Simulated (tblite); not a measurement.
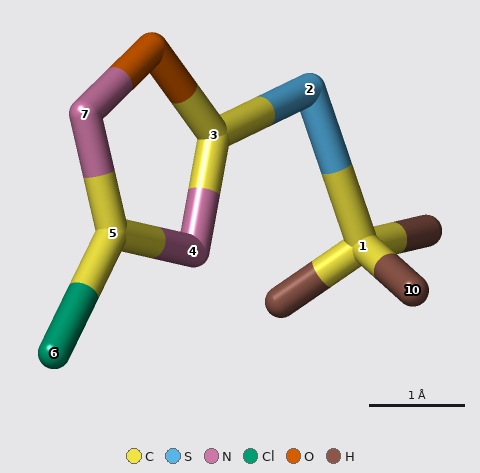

*The structure as given in the input (stick view, seen at a tilt; atoms are numbered from 1 in the order of the input).*

Bond lengths as drawn: C–Cl 1.67 Å, C–H 1.08 Å, C–N 1.30 to 1.36 Å, C–O 1.34 Å, C–S 1.71 to 1.82 Å and N–O 1.37 Å.

# Nudged elastic band, with input and output: C$_{3}$H$_{3}$ClN$_{2}$OS

The run: nudged elastic band of C$_{3}$H$_{3}$ClN$_{2}$OS. Method and program: GFN2-xTB climbing-image nudged elastic band, gas phase (tblite 0.8.0).

## Input
```
{"job": {"kind": "neb", "xc": "GFN2-xTB", "basis": "xTB", "atoms": [7, 2, 1, 0], "turn": 120}, "charge": 0, "multiplicity": 1}
C     -2.080970     0.398914     0.329066
S     -1.302585    -1.231383     0.528544
C      0.319264    -0.762753     0.258363
N      0.752886     0.441161    -0.006570
C      2.092472     0.241428    -0.123936
Cl     3.157082     1.483976    -0.467126
N      2.463879    -0.996861     0.053863
O      1.302868    -1.669500     0.306885
H     -3.145510     0.252597     0.476965
H     -1.677152     1.076985     1.072890
H     -1.876810     0.768106    -0.669978
```

The first line tells a small driver script what to run in tblite; the rest is the geometry in Å.

Command:
```bash
OMP_NUM_THREADS=1 python <driver script> task.json out
```

## The program's output
```
image   E - E0 / eV
  0      -0.0000
  1       0.0333
  2       0.1350
  3       0.2668
  4       0.3408
  5       0.2979
  6       0.1924
  7       0.0927
  8       0.0500
```

## Key numbers

| quantity | value |
| --- | --- |
| outcome | converged |
| forward barrier | 0.341 eV |
| hardware | 1 CPU thread, shared host |
| wall time | 3 s |
| peak memory | 0.19 GiB |

Hardware used: one thread of Intel Xeon Platinum 8488C. The machine was shared with other jobs.
